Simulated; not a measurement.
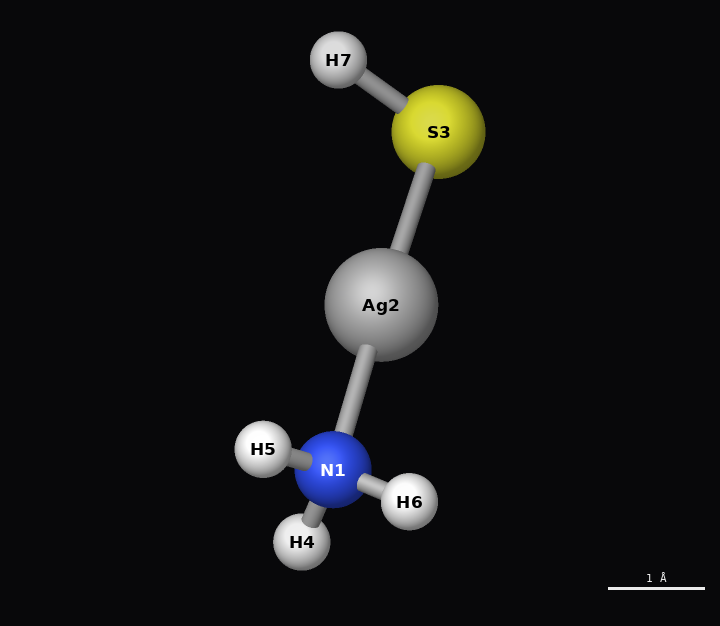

(Drawn from a calculation with the program.)

Numbered structure. Charge 0, singlet. Geometry: moved along internal coordinates away from the minimum.

Estimate the angles Ag2–N1–H4, Ag2–N1–H5, Ag2–N1–H6, H4–N1–H5, H4–N1–H6, H5–N1–H6, N1–Ag2–S3, Ag2–S3–H7.

```tsv
angle	degrees
Ag2–N1–H4	111.3
Ag2–N1–H5	111.1
Ag2–N1–H6	111.1
H4–N1–H5	107.7
H4–N1–H6	107.8
H5–N1–H6	107.6
N1–Ag2–S3	178.2
Ag2–S3–H7	95.1
```

Run time: the run behind this (7 atoms in its input) took 1.4 s of wall time on 4 threads (processor not recorded). The program was a development build.
